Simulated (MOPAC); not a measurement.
Geometry relaxation of B2SiH6O (part 1 of 2)

System: B2SiH6O, SMILES BOB[SiH3].
Method: PM6-DH2X, closed shell, dispersion DH2X, COSMO solvent dmso (MOPAC 23.2.5).

The geometry comes from this level: GFN2-xTB.

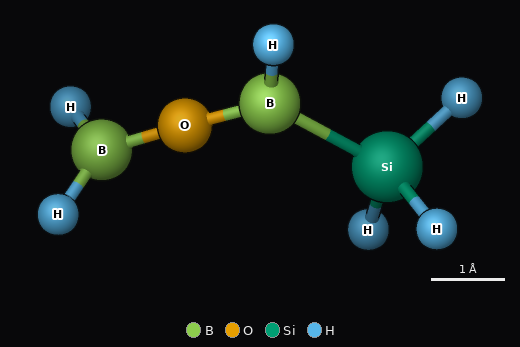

Fig. 1: The input geometry (ball-and-stick view, seen at a tilt). Bond lengths as drawn: B–H 1.18 to 1.19 Å, B–O 1.30 Å, B–Si 1.98 Å and H–Si 1.47 Å.

**The input (calc.mop)**
```
PM6-DH2X DAMP=1.0 SCFCRT=1D-9 EPS=46.8 BFGS ITRY=100 PL CYCLES=200 PULAY AUX(PRECISION=6) THREADS=1
B2H6OSi

B     -0.843050     1.621960    -1.270930
O     -0.035250     0.692490    -0.867630
B      0.739440    -0.247020    -0.422500
Si     0.302290    -1.198690     1.257960
H     -1.737530     1.340830    -1.987630
H     -0.666270     2.735040    -0.920700
H      1.706890    -0.499070    -1.062410
H      0.271610    -2.662660     1.114420
H     -1.007860    -0.837720     1.821790
H      1.269730    -0.945150     2.337620
```

Run as:
```bash
mopac calc.mop
```

**Log**
```
MOPAC v23.2.5
PM6-DH2X CALCULATION RESULTS

 *  PM6-DH2X   - CORRECT DISPERSION, HALOGEN AND HYDROGEN BOND TERMS USING PM6-DH2X
 *  EPS=46.8   - USE COSMO IMPLICIT SOLVATION MODEL
 *  PULAY      - PULAY'S METHOD TO BE USED IN SCF
 *  BFGS       - USE THE BFGS GEOMETRY OPTIMIZER
 *  THREADS=1  - MULTI-THREADING NOT USED
 *  CYCLES=    - DO A MAXIMUM OF 200 STEPS
 *  SCFCRT     - DEFAULT SCF CRITERION REPLACED BY   0.100E-08
 *  ITRY=      - DO A MAXIMUM OF   100 ITERATIONS FOR SCF
 *  DAMP=      - DAMP SCF OSCILLATIONS USING DAMP=  1.00
 *  AUX        - OUTPUT AUXILIARY INFORMATION
 *  PL         - MONITOR CONVERGENCE IN DENSITY MATRIX
PM6-DH2X DAMP=1.0 SCFCRT=1D-9 EPS=46.8 BFGS ITRY=100 PL CYCLES=200 PULAY AUX(PRECISION=6) THREADS=1
 B2H6OSi

   ATOM   CHEMICAL          X               Y               Z
  NUMBER   SYMBOL      (ANGSTROMS)     (ANGSTROMS)     (ANGSTROMS)

     1       B         -0.84305000  *   1.62196000  *  -1.27093000  *
     2       O         -0.03525000  *   0.69249000  *  -0.86763000  *
     3       B          0.73944000  *  -0.24702000  *  -0.42250000  *
     4      Si          0.30229000  *  -1.19869000  *   1.25796000  *
     5       H         -1.73753000  *   1.34083000  *  -1.98763000  *
     6       H         -0.66627000  *   2.73504000  *  -0.92070000  *
     7       H          1.70689000  *  -0.49907000  *  -1.06241000  *
     8       H          0.27161000  *  -2.66266000  *   1.11442000  *
     9       H         -1.00786000  *  -0.83772000  *   1.82179000  *
    10       H          1.26973000  *  -0.94515000  *   2.33762000  *

          CARTESIAN COORDINATES

    NO.       ATOM           X           Y           Z

     1         B         -0.8431      1.6220     -1.2709
     2         O         -0.0352      0.6925     -0.8676
     3         B          0.7394     -0.2470     -0.4225
     4        Si          0.3023     -1.1987      1.2580
     5         H         -1.7375      1.3408     -1.9876
     6         H         -0.6663      2.7350     -0.9207
     7         H          1.7069     -0.4991     -1.0624
     8         H          0.2716     -2.6627      1.1144
     9         H         -1.0079     -0.8377      1.8218
    10         H          1.2697     -0.9452      2.3376

           Empirical Formula: H6 O B2 Si  =    10 atoms

      MOLECULAR POINT GROUP   :   C1

      RHF CALCULATION, NO. OF DOUBLY OCCUPIED LEVELS = 11

          Geometry optimization using BFGS
  SCF CRITERION =    0.1000E-08
 ITERATION   1 PLS= 0.100E+01 0.000E+00 ENERGY     3253.822817 DELTAE 3153.8228166
 ITERATION   2 PLS= 0.105E+01 0.000E+00 ENERGY       15.667186 DELTAE-3238.1556309
 ITERATION   3 PLS= 0.954E-01 0.000E+00 ENERGY      -17.680822 DELTAE  -33.3480080
 ITERATION   4 PLS= 0.360E-01 0.000E+00 ENERGY      -36.265068 DELTAE  -18.5842457
 ITERATION   5 PLS= 0.199E-01 0.000E+00 ENERGY      -29.929940 DELTAE    6.3351286
 ITERATION   6 PLS= 0.484E-03 0.000E+00 ENERGY      -31.096539 DELTAE   -1.1665998
 ITERATION   7 PLS= 0.195E-03 0.000E+00 ENERGY      -31.936064 DELTAE   -0.8395244
 ITERATION   8 PLS= 0.164E-04 0.000E+00 ENERGY      -32.012781 DELTAE   -0.0767174
 ITERATION   9 PLS= 0.166E-05 0.000E+00 ENERGY      -32.019349 DELTAE   -0.0065677
 ITERATION  10 PLS= 0.885E-07 0.000E+00 ENERGY      -32.019627 DELTAE   -0.0002782
 ITERATION  11 PLS= 0.158E-08 0.000E+00 ENERGY      -32.019631 DELTAE   -0.0000043
 ITERATION  12 PLS= 0.638E-10 0.000E+00 ENERGY      -32.019631 DELTAE   -0.0000001
 ITERATION  13 PLS= 0.496E-11 0.000E+00 ENERGY      -32.019631 DELTAE   -0.0000000
 ITERATION  14 PLS= 0.268E-12 0.000E+00 ENERGY      -32.019631 DELTAE   -0.0000000
 ITERATION   1 PLS= 0.104E-13 0.000E+00 ENERGY      -32.255456 DELTAE -132.2554556
 ITERATION   2 PLS= 0.181E-02 0.000E+00 ENERGY      -32.259560 DELTAE   -0.0041046
 ITERATION   3 PLS= 0.556E-06 0.000E+00 ENERGY      -32.260596 DELTAE   -0.0010354
 ITERATION   4 PLS= 0.172E-06 0.000E+00 ENERGY      -32.261091 DELTAE   -0.0004951
 ITERATION   5 PLS= 0.837E-08 0.000E+00 ENERGY      -32.261119 DELTAE   -0.0000282
 ITERATION   6 PLS= 0.746E-09 0.000E+00 ENERGY      -32.261123 DELTAE   -0.0000036
 ITERATION   7 PLS= 0.126E-09 0.000E+00 ENERGY      -32.261123 DELTAE   -0.0000007
 ITERATION   8 PLS= 0.378E-11 0.000E+00 ENERGY      -32.261123 DELTAE   -0.0000000

          *********************************************
          *                                           *
          *                 WARNING                   *
          *                                           *
          *********************************************

          Dispersion parameters missing for Silicon

          *********************************************
          *                                           *
          *              END OF WARNING               *
          *                                           *
          *********************************************

 ITERATION   1 PLS= 0.105E-12 0.000E+00 ENERGY      -34.253702 DELTAE -134.2537018
 ITERATION   2 PLS= 0.995E-02 0.000E+00 ENERGY      -34.590754 DELTAE   -0.3370520
 ITERATION   3 PLS= 0.245E-04 0.000E+00 ENERGY      -34.625146 DELTAE   -0.0343925
 ITERATION   4 PLS= 0.346E-05 0.000E+00 ENERGY      -34.632101 DELTAE   -0.0069550
 ITERATION   5 PLS= 0.127E-06 0.000E+00 ENERGY      -34.632505 DELTAE   -0.0004038
 ITERATION   6 PLS= 0.152E-07 0.000E+00 ENERGY      -34.632566 DELTAE   -0.0000612
 ITERATION   7 PLS= 0.197E-08 0.000E+00 ENERGY      -34.632576 DELTAE   -0.0000095
 ITERATION   8 PLS= 0.297E-09 0.000E+00 ENERGY      -34.632577 DELTAE   -0.0000016
 ITERATION   1 PLS= 0.220E-10 0.000E+00 ENERGY      -31.911578 DELTAE -131.9115782
 ITERATION   2 PLS= 0.187E-01 0.000E+00 ENERGY      -35.252052 DELTAE   -3.3404740
[... 94 lines of further cycles ...]
 ITERATION   8 PLS= 0.696E-10 0.000E+00 ENERGY      -38.086249 DELTAE   -0.0000004
 CYCLE:     7 TIME:   0.008 TIME LEFT:  2.00D  GRAD.:     6.636 HEAT: -38.45486
 ITERATION   1 PLS= 0.654E-11 0.000E+00 ENERGY      -38.106729 DELTAE -138.1067288
 ITERATION   2 PLS= 0.141E-02 0.000E+00 ENERGY      -38.117483 DELTAE   -0.0107538
 ITERATION   3 PLS= 0.106E-05 0.000E+00 ENERGY      -38.119201 DELTAE   -0.0017179
 ITERATION   4 PLS= 0.206E-06 0.000E+00 ENERGY      -38.119725 DELTAE   -0.0005245
 ITERATION   5 PLS= 0.146E-07 0.000E+00 ENERGY      -38.119782 DELTAE   -0.0000572
 ITERATION   6 PLS= 0.179E-08 0.000E+00 ENERGY      -38.119791 DELTAE   -0.0000088
 ITERATION   7 PLS= 0.219E-09 0.000E+00 ENERGY      -38.119792 DELTAE   -0.0000012
 ITERATION   8 PLS= 0.123E-10 0.000E+00 ENERGY      -38.119792 DELTAE   -0.0000001
 TEST ON GRADIENT SATISFIED
                    HOWEVER, A COMPONENT OF GRADIENT IS LARGER THAN  1.00

 CYCLE:     8 TIME:   0.008 TIME LEFT:  2.00D  GRAD.:     3.626 HEAT: -38.48806
 ITERATION   1 PLS= 0.104E-11 0.000E+00 ENERGY      -38.116194 DELTAE -138.1161936
 ITERATION   2 PLS= 0.103E-02 0.000E+00 ENERGY      -38.126798 DELTAE   -0.0106040
 ITERATION   3 PLS= 0.103E-05 0.000E+00 ENERGY      -38.128736 DELTAE   -0.0019386
 ITERATION   4 PLS= 0.229E-06 0.000E+00 ENERGY      -38.129385 DELTAE   -0.0006485
 ITERATION   5 PLS= 0.959E-08 0.000E+00 ENERGY      -38.129418 DELTAE   -0.0000330
 ITERATION   6 PLS= 0.779E-09 0.000E+00 ENERGY      -38.129421 DELTAE   -0.0000032
 ITERATION   7 PLS= 0.168E-09 0.000E+00 ENERGY      -38.129422 DELTAE   -0.0000009
 ITERATION   8 PLS= 0.158E-10 0.000E+00 ENERGY      -38.129422 DELTAE   -0.0000001
 TEST ON GRADIENT SATISFIED
                    HOWEVER, A COMPONENT OF GRADIENT IS LARGER THAN  1.00

 CYCLE:     9 TIME:   0.008 TIME LEFT:  2.00D  GRAD.:     2.802 HEAT: -38.49701
 ITERATION   1 PLS= 0.774E-12 0.000E+00 ENERGY      -38.116636 DELTAE -138.1166357
 ITERATION   2 PLS= 0.533E-03 0.000E+00 ENERGY      -38.132873 DELTAE   -0.0162374
 ITERATION   3 PLS= 0.171E-05 0.000E+00 ENERGY      -38.135830 DELTAE   -0.0029573
 ITERATION   4 PLS= 0.346E-06 0.000E+00 ENERGY      -38.136735 DELTAE   -0.0009043
 ITERATION   5 PLS= 0.130E-07 0.000E+00 ENERGY      -38.136776 DELTAE   -0.0000410
 ITERATION   6 PLS= 0.309E-09 0.000E+00 ENERGY      -38.136777 DELTAE   -0.0000009
 ITERATION   7 PLS= 0.133E-10 0.000E+00 ENERGY      -38.136777 DELTAE   -0.0000000
 TEST ON GRADIENT SATISFIED
                    HOWEVER, A COMPONENT OF GRADIENT IS LARGER THAN  1.00

 CYCLE:    10 TIME:   0.008 TIME LEFT:  2.00D  GRAD.:     2.993 HEAT: -38.50327
 ITERATION   1 PLS= 0.120E-11 0.000E+00 ENERGY      -38.110845 DELTAE -138.1108453
 ITERATION   2 PLS= 0.626E-03 0.000E+00 ENERGY      -38.136758 DELTAE   -0.0259131
 ITERATION   3 PLS= 0.267E-05 0.000E+00 ENERGY      -38.141124 DELTAE   -0.0043660
 ITERATION   4 PLS= 0.497E-06 0.000E+00 ENERGY      -38.142340 DELTAE   -0.0012156
 ITERATION   5 PLS= 0.181E-07 0.000E+00 ENERGY      -38.142397 DELTAE   -0.0000568
 ITERATION   6 PLS= 0.492E-09 0.000E+00 ENERGY      -38.142398 DELTAE   -0.0000014
 ITERATION   7 PLS= 0.216E-10 0.000E+00 ENERGY      -38.142398 DELTAE   -0.0000001
 TEST ON GRADIENT SATISFIED
                    HOWEVER, A COMPONENT OF GRADIENT IS LARGER THAN  1.00

 CYCLE:    11 TIME:   0.008 TIME LEFT:  2.00D  GRAD.:     1.942 HEAT: -38.50802
 ITERATION   1 PLS= 0.304E-11 0.000E+00 ENERGY      -38.138307 DELTAE -138.1383073
 ITERATION   2 PLS= 0.916E-03 0.000E+00 ENERGY      -38.146539 DELTAE   -0.0082320
 ITERATION   3 PLS= 0.858E-06 0.000E+00 ENERGY      -38.148107 DELTAE   -0.0015678
 ITERATION   4 PLS= 0.185E-06 0.000E+00 ENERGY      -38.148622 DELTAE   -0.0005147
 ITERATION   5 PLS= 0.711E-08 0.000E+00 ENERGY      -38.148645 DELTAE   -0.0000235
 ITERATION   6 PLS= 0.270E-09 0.000E+00 ENERGY      -38.148646 DELTAE   -0.0000010
 ITERATION   7 PLS= 0.490E-10 0.000E+00 ENERGY      -38.148647 DELTAE   -0.0000003
 ITERATION   8 PLS= 0.771E-11 0.000E+00 ENERGY      -38.148647 DELTAE   -0.0000000
 TEST ON GRADIENT SATISFIED
PETERS TEST SATISFIED
 ITERATION   1 PLS= 0.485E-12 0.000E+00 ENERGY      -38.148647 DELTAE -138.1486466
 ITERATION   2 PLS= 0.126E-06 0.000E+00 ENERGY      -38.148647 DELTAE   -0.0000000
 ITERATION   3 PLS= 0.920E-14 0.000E+00 ENERGY      -38.148647 DELTAE   -0.0000000
 ITERATION   4 PLS= 0.351E-14 0.000E+00 ENERGY      -38.148647 DELTAE   -0.0000000

 -------------------------------------------------------------------------------
 PM6-DH2X DAMP=1.0 SCFCRT=1D-9 EPS=46.8 BFGS ITRY=100 PL CYCLES=200 PULAY AUX(PRECISION=6) THREADS=1
 B2H6OSi

     PETERS TEST WAS SATISFIED IN BFGS OPTIMIZATION
     SCF FIELD WAS ACHIEVED

                              PM6-DH2X CALCULATION

          FINAL HEAT OF FORMATION =        -38.51373 KCAL/MOL =    -161.14146 KJ/MOL
          VAN DER WAALS AREA      =        132.58 SQUARE ANGSTROMS

          DIELECTRIC ENERGY       =         -0.02140 EV
          COSMO AREA              =        132.58 SQUARE ANGSTROMS
          COSMO VOLUME            =        120.43 CUBIC ANGSTROMS

          GRADIENT NORM           =          1.94784          =       0.61596 PER ATOM
          IONIZATION POTENTIAL    =          8.928049 EV
          HOMO LUMO ENERGIES (EV) =         -8.928 -0.314
          NO. OF FILLED LEVELS    =         11
          MOLECULAR WEIGHT        =         71.7523         POINT GROUP:  C1

          MOLECULAR DIMENSIONS (Angstroms)

            Atom       Atom       Distance
            H     8    H     6     5.87502
            H    10    H     5     4.15970
            H     7    H     9     3.97624

          SCF CALCULATIONS        =         20

          WALL-CLOCK TIME         =      0.133 SECONDS
          COMPUTATION TIME        =      0.126 SECONDS

   ATOM   CHEMICAL          X               Y               Z
  NUMBER   SYMBOL      (ANGSTROMS)     (ANGSTROMS)     (ANGSTROMS)

     1       B         -0.86534848  *   1.65953653  *  -1.30948979  *
     2       O          0.02081549  *   0.71886932  *  -0.97592106  *
     3       B          0.75379128  *  -0.25046535  *  -0.44452448  *
     4      Si          0.27053386  *  -1.25153524  *   1.34085017  *
     5       H         -1.75498926  *   1.30711040  *  -2.00716489  *
     6       H         -0.64076786  *   2.74654150  *  -0.89487582  *
     7       H          1.72361630  *  -0.50634969  *  -1.09250442  *
     8       H          0.30930584  *  -2.71459195  *   1.05171149  *
     9       H         -1.07304087  *  -0.88211817  *   1.86860032  *
    10       H          1.31898249  *  -0.90555290  *   2.34233059  *

                             CARTESIAN COORDINATES
```
